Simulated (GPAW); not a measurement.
**Run report: GeH2ClO, property calculation**

- system: GeH2ClO, multiplicity 2
- method: B3LYP-D3/plane waves, UKS, scalar-relativistic datasets (GPAW 26.7.0)

The geometry comes from this level: PBE0-D4/def2-TZVP.

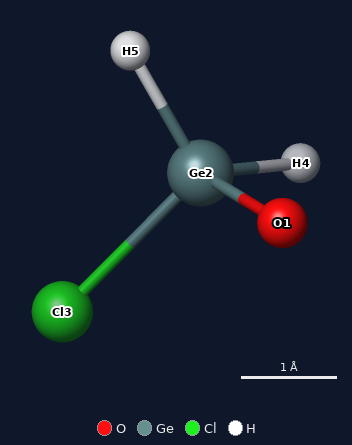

**Figure 1.** The structure (ball-and-stick view, seen at a tilt; atoms are numbered from 1 in the order of the input). Sticks mark near contacts. Bond lengths as drawn: Cl–Ge 2.14 Å, Ge–H 1.53 Å and Ge–O 1.78 Å.

Input (gs_sp.py)
```python
import numpy as np
from ase.io import read
from ase.units import Debye
from gpaw import GPAW, PW

# Geometry
molecule = read('gs.xyz')
molecule.center(vacuum=4.5)
molecule.set_initial_magnetic_moments([0.333333, 0.333333, 0.333333, 0.0, 0.0])

# GPAW settings
gpaw_calc = GPAW(mode=PW(450),
                 xc='B3LYP-D3',
                 occupations={'name': 'fermi-dirac', 'width': 0.02, 'fixmagmom': True},
                 maxiter=92,
                 symmetry='off',
                 txt='-')
molecule.calc = gpaw_calc

energy = molecule.get_potential_energy()
print(f'Energy = {energy:.5f} eV')
forces = molecule.get_forces()
print('Forces (eV/Ang)')
for symbol, f in zip(molecule.symbols, forces):
    print(f'{symbol:2} {f[0]:9.4f} {f[1]:9.4f} {f[2]:9.4f}')
dipole = molecule.get_dipole_moment() / Debye
print(f'Dipole                  {np.linalg.norm(dipole):.3f} D')
```

File gs.xyz
```
5

O     -0.272400    -0.591800     1.625500
Ge     0.123700    -0.081200    -0.034500
Cl    -1.347100     1.290100    -0.778900
H      0.081000    -1.343800    -0.899000
H      1.464600     0.653000     0.045400
```

Command:
```bash
python3 gs_sp.py
```

The program's output
```
__  _  _
 | _ |_)|_||  |
 |__||  | ||/\| - 26.7.0

units:  Angstrom and eV
cores:  1
OpenMP: False

Versions:
  Python: 3.12.14
  ASE:    3.29.0
  Numpy:  2.5.5
  Scipy:  1.18.1
  Libxc:  7.0.0

        _gpaw.cpython-312-aarch64-linux-gnu.so

Input parameters:
  mode=PW(ecut=450.00000000000006),
  maxiter=92,
  occupations=Occupations(name='fermi-dirac', width=0.02, fixmagmom=True),
  symmetry=Symmetry(point_group=False, time_reversal=False),
  xc=XC(name='B3LYP-D3')
Traceback (most recent call last):
ValueError: not enough values to unpack (expected 2, got 1)

During handling of the above exception, another exception occurred:

NameError: Unknown functional: B3LYP-D3.
```

What the run reported

| quantity | value |
| --- | --- |
| outcome | refused by the program |
| hardware | 1 thread of Arm Neoverse V1, 24 GiB of memory available, shared host |

What went wrong

Some settings of this run were drawn to be unusual or wrong (xc set to B3LYP-D3 (from PBE)). The program refused the input.

The GPAW run behind this (5 atoms in its input) lasted 0.73 s of wall time on one thread of Arm Neoverse V1. The machine was shared, so the time is rough.
